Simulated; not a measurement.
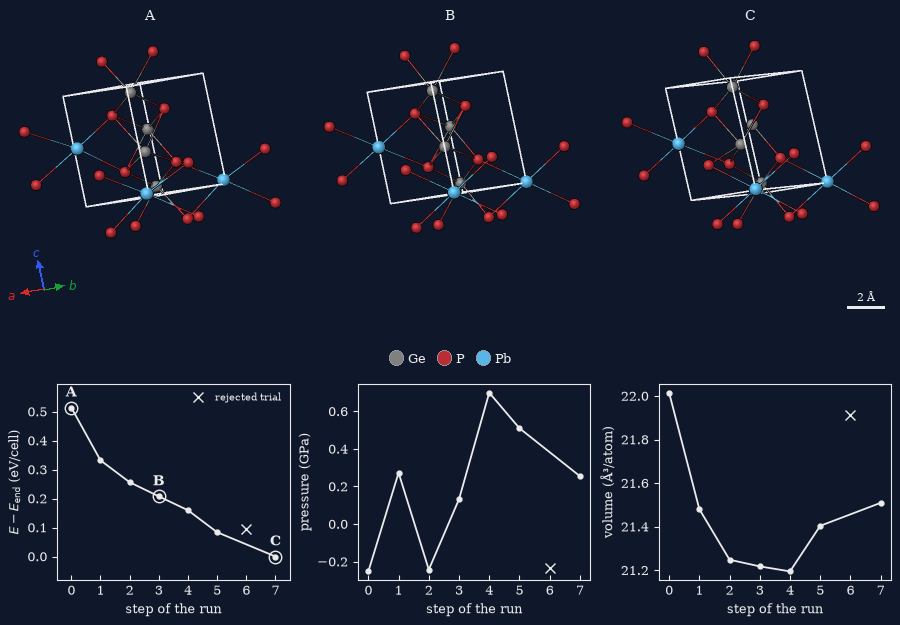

Frames of a relaxation of crystalline Ge₂P₂Pb (built on the K2Te2Pd-71 type type), marked on the history of the run. Style: ball-and-stick. Shown: the cell of the calculation, reduced to other axes, from a free direction. Lengths and directions refer to the drawn axes.

Case: shaken.

Method: DFT, PBEsol, plane waves, PAW. (plane-wave cutoff 420 eV; k-point mesh 6 × 6 × 6; occupations fermi dirac; smearing width 0.05 eV; no spin polarisation; cell and atoms relaxed; force threshold 0.01 eV/Å; at most 120 steps)

What happens along the run?

The run was cut off at its time limit before the relaxation converged, so the last structure is only a point on the way. Over 6 accepted moves (7 points after the start) the energy falls by 0.514 eV per cell of the calculation. Largest force component: 0.56 eV/Å at the start, 0.23 eV/Å at the end. The pressure goes from −0.25 to 0.26 GPa. The line search rejected the trial step at point 6 of the run, counted from 0. A Ge atom moves most relative to the cell: 0.45 Å along [3 −2 1]. By element the largest moves are Ge 0.45 Å, P 0.44 Å, Pb 0.21 Å. Cell: a 5.959 → 5.639 Å (−5.4 %), b 5.965 → 6.191 Å (+3.8 %), c 6.677 → 6.879 Å (+3.0 %), α 74.9° → 73.9°, β 74.3° → 69.3°, γ 82.5° → 80.5°. Volume −2.3 %. Among the contacts that change: Ge–P 3.640 → 2.684 Å, Ge–P 3.529 → 2.578 Å, Ge–P 2.586 → 3.288 Å, Ge–P 2.819 → 3.375 Å. New near contacts form: Ge–P (3.53 → 2.58 Å), Ge–P (3.64 → 2.68 Å). Bond angles that change, for instance: Ge–P–Pb 149.4° → 167.7°, Ge–P–Ge 112.2° → 126.4°, Pb–P–Ge 100.0° → 88.3°. The space group stays P1 (No. 1). From step 0 to 3: a Ge atom moves most (0.24 Å), volume −3.6 %, energy −0.306 eV per cell of the calculation. From step 3 to 7: a P atom moves most (0.39 Å), volume +1.4 %, energy −0.208 eV per cell of the calculation.

```
step  E − E(0), meV/atom  largest force component, eV/Å  pressure, GPa  volume, Å³/atom      note
   0                0.00                         0.5560          -0.25           22.015          
   1              -18.21                         0.5661           0.27           21.481          
   2              -25.76                         0.2008          -0.24           21.248          
   3              -30.64                         0.1425           0.13           21.218          
   4              -35.44                         0.2438           0.70           21.195          
   5              -43.03                         0.2840           0.51           21.404          
   6              -41.87                         0.6380          -0.23           21.915  rejected
   7              -51.40                         0.2274           0.26           21.509
```

Limits of the set-up: without a dispersion correction the spacing of layers or molecules that only dispersion holds together is unreliable.

Time and hardware: the PBEsol relaxation behind this (10 atoms in its input) was stopped at its time limit after 25 min of wall time on 2 threads of Intel Xeon at 2.5 GHz (Skylake/Cascade Lake), with a peak memory of 1.3 GiB. Launch command: `dft run input.yaml --threads 2 --pin off --max-ram 2211MiB --backend cpu --events-out ev --progress --plain --runs-dir out`. The host was shared, so the time is rough. The program was a development build.
